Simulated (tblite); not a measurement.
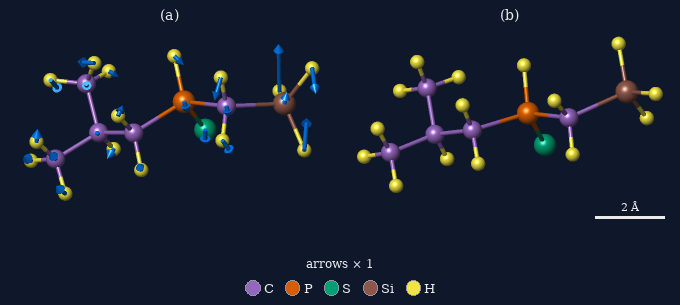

The structure of C5H15PSSi before (left) and after (right) a relaxation, at one scale. The blue arrows give the displacements, at their true length.

Style: ball-and-stick. Shown at a tilt.

Computed with GFN2-xTB geometry optimisation, gas phase (tblite). 

### What changed between the two?

After 148 geometry steps the energy has fallen by 2.085 eV. An H atom moves most after the best rigid fit: 1.81 Å. Largest moves by element: H 1.81 Å, S 0.61 Å, P 0.41 Å, C 0.40 Å, Si 0.38 Å. Among the contacts that change: S–Si 3.088 → 3.780 Å, P–S 1.731 → 1.930 Å, C–Si 1.868 → 1.912 Å, C–P 1.799 → 1.841 Å. Bond angles that change, for instance: C–P–H 112.4° → 100.7°, C–P–H 112.6° → 102.7°, C–P–S 106.8° → 115.3°. Among other motions, groups turn about C–Si by about 45°, C–C by about 30°, C–P by about 30°. The run took 1.6 s on 1 thread of Arm Neoverse V1 (shared host).
